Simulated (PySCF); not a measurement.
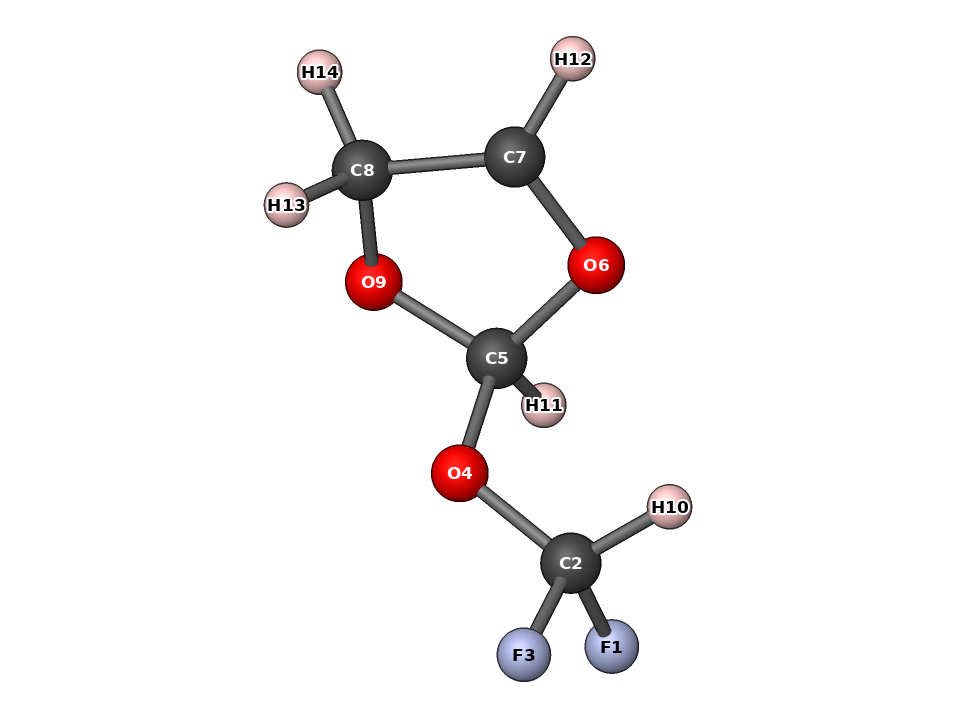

The questions are on Mulliken spin populations. Charge 0, doublet. The geometry was computed by an optimisation with GFN2-xTB. No frequency run is at hand to confirm it as a minimum. Level of theory: UKS B3LYP, pcH-1 on C F H O, non-relativistic (PySCF 2.14.0).

List the Mulliken spin populations.

```
atom  value (e)
  F1       0.00
  C2       0.00
  F3       0.00
  O4       0.01
  C5       0.00
  O6       0.10
  C7       0.91
  C8      −0.06
  O9       0.01
 H10       0.00
 H11       0.00
 H12      −0.02
 H13       0.04
 H14       0.03
```

Mulliken values depend strongly on the basis set.

The PySCF run behind this (14 atoms in its input) took 2.1 min on one thread of AMD EPYC, with a peak memory of 0.96 GiB. The host was shared, so the time is rough.
